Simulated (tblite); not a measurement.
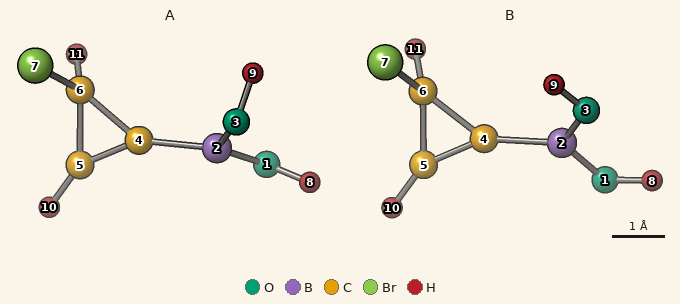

Two geometries of C₃H₄BBrO₂, drawn at one scale. One is the start of a relaxation, the other its converged end. The picture is a ball-and-stick view, seen from a free direction.

All numbers below come from tblite 0.8.0, GFN2-xTB geometry optimisation, gas phase. 

Which geometry has the lower energy?

Answer. Structure B is the relaxed one. H9 moves most after the best rigid fit: 0.82 Å. Largest moves by element: H 0.82 Å, O 0.47 Å, Br 0.21 Å, B 0.21 Å, C 0.17 Å. Some distances before and after: O1–B2 1.456 → 1.344 Å, B2–O3 1.459 → 1.354 Å, C6–Br7 1.928 → 1.981 Å, O1–H8 0.997 → 0.958 Å. Among the angles between lasting bonds that change: C5–C6–H11 113.2° → 124.5°, Br7–C6–H11 119.3° → 108.2°, B2–O3–H9 109.6° → 117.5°. Among other motions, torsion angles change about B2–O3 by about 100°, O1–B2 by about 25°. After 76 geometry steps the energy has fallen by 1.169 eV.

Time and hardware: the GFN2-xTB geometry optimisation behind this (11 atoms in its input) took 0.7 s of wall time on one thread of Arm Neoverse N1, with a peak memory of 0.18 GiB. The host was shared, so the time is rough.
